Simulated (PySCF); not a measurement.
**Single-point calculation, with input and output: RaH$_{14}$O$_{7}$ (charge +2)**

- system: RaH$_{14}$O$_{7}$, charge +2
- method: RKS r2SCAN, Ra CRENBL with ECP78, O def2-SVP, H def2-SVP; non-relativistic Hamiltonian with a scalar-relativistic core potential; density fitting (PySCF 2.14.0)

It belongs to a series of runs on one base structure; here: finer grid at the relaxed geometry.

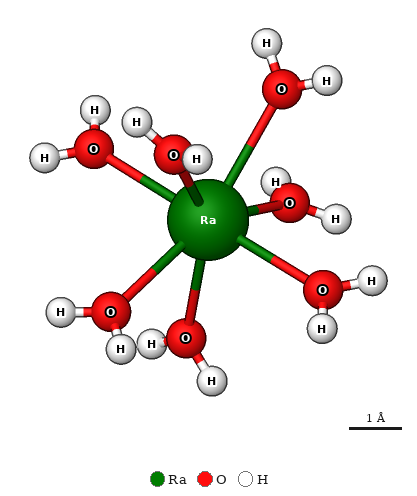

**Figure 1.** The structure (ball-and-stick view, seen at a tilt). Sticks mark near contacts. Bond lengths as drawn: H–O 0.97 Å and O–Ra 2.89 to 2.93 Å.

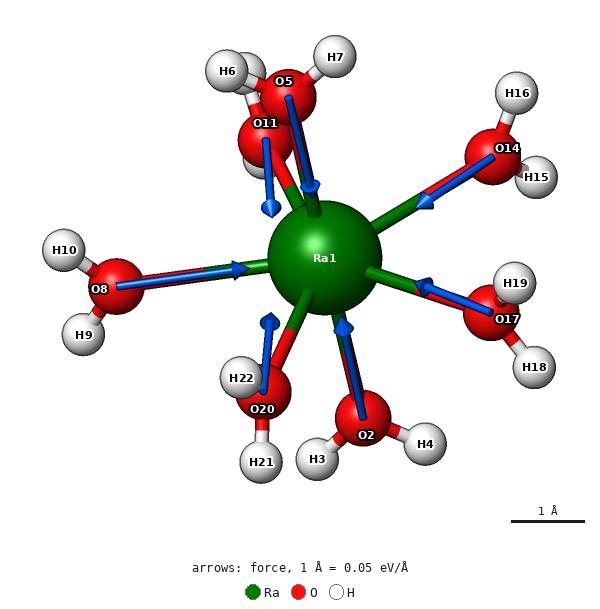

**Figure 2.** Forces on the atoms as blue arrows (ball-and-stick view, seen at a tilt; atoms are numbered from 1 in the order of the input); the smallest are left out. The largest act on O2, O5, O8 (0.09 eV/Å); O11, O20 (0.09 eV/Å); O14, O17 (0.07 eV/Å). The geometry is not a stationary point of this energy.

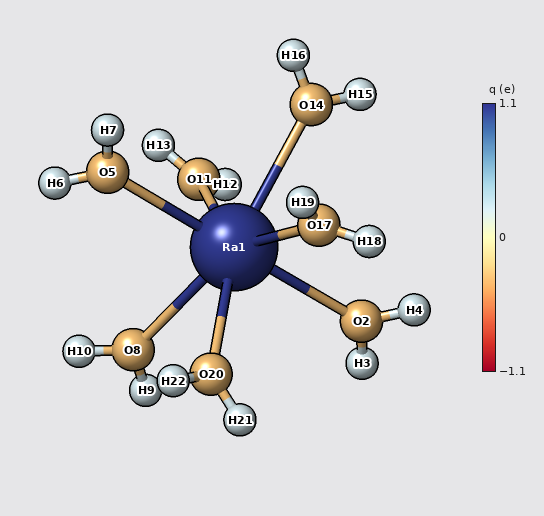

**Figure 3.** Mulliken charges, as the colour of each atom (ball-and-stick view, seen at a tilt; atoms are numbered from 1 in the order of the input). By element: Ra +1.07, O −0.34 to −0.33 and H +0.23 e.

These pictures come from the run below.

Input file:
```python
mol = gto.M(atom='''
Ra     0.01498    -0.00000    -0.00000
O      0.00179     0.00000     2.89231
H      0.75833     0.00000     3.49958
H     -0.76031     0.00000     3.49258
O      0.00179    -0.00000    -2.89231
H      0.75833    -0.00000    -3.49958
H     -0.76031    -0.00000    -3.49258
O      2.94393    -0.00000    -0.00000
H      3.54748     0.00000     0.75857
H      3.54748    -0.00000    -0.75857
O      0.86091     2.77775    -0.00000
H      1.02782     3.35515     0.76049
H      1.02782     3.35515    -0.76049
O     -2.33468     1.71917    -0.00000
H     -2.80430     2.09707     0.75916
H     -2.80430     2.09707    -0.75916
O     -2.33468    -1.71917     0.00000
H     -2.80430    -2.09707     0.75916
H     -2.80430    -2.09707    -0.75916
O      0.86091    -2.77775     0.00000
H      1.02782    -3.35515     0.76049
H      1.02782    -3.35515    -0.76049''',
    basis={'Ra': 'CRENBL', 'O': 'def2-SVP', 'H': 'def2-SVP'},
    ecp={'Ra': 'CRENBL'},
    charge=2, spin=0)
mf = dft.RKS(mol, xc='R2SCAN')
mf.grids.atom_grid = (75, 302)  # f atoms: at least (60, 302), unpruned
mf = mf.density_fit()  # Ra AutoAux, O def2-universal-JKFIT, H def2-universal-JKFIT
mf.conv_tol = 1e-09; mf.max_cycle = 55
mf.kernel(dm0)
```

The script is an equivalent of the set-up of the self-consistent field. The run itself was carried out by a driver, which started from the orbitals of the step before it where there was one and computed the further properties.

Command:
```bash
OMP_NUM_THREADS=4 python <driver script>
```

What the program printed:
```
init E= -558.117770763389
  HOMO = -0.521759482302623  LUMO = -0.258662723919151  gap/eV = 7.15923
cycle= 1 E= -558.117773100064  delta_E= -2.34e-06  |g|= 0.000646  |ddm|= 0.00488
  HOMO = -0.521676062521215  LUMO = -0.258654231178983  gap/eV = 7.15719
cycle= 2 E= -558.117772988834  delta_E= 1.11e-07  |g|= 0.00102  |ddm|= 0.00156
  HOMO = -0.52173191559382  LUMO = -0.258664166229714  gap/eV = 7.15844
cycle= 3 E= -558.117773178213  delta_E= -1.89e-07  |g|= 3.02e-05  |ddm|= 0.000781
  HOMO = -0.521731133738207  LUMO = -0.258663310102907  gap/eV = 7.15844
cycle= 4 E= -558.117773178377  delta_E= -1.64e-10  |g|= 6.52e-06  |ddm|= 7.17e-05
  HOMO = -0.521730854428176  LUMO = -0.258663570559285  gap/eV = 7.15843
Extra cycle  E= -558.117773178376  delta_E= 9.09e-13  |g|= 6.65e-06  |ddm|= 2.41e-05
converged SCF energy = -558.117773178376
```

Summary:

```tsv
quantity	value
outcome	converged
total energy	−558.117773 hartree
HOMO	−14.20 eV
LUMO	−7.04 eV
largest force (length of the vector)	0.094 eV/Å
hardware	4 threads of Intel Xeon (Sapphire Rapids), 32 GiB of memory available, shared host
wall time	25 s (CPU time 1.7 min)
peak memory	2.8 GiB
```
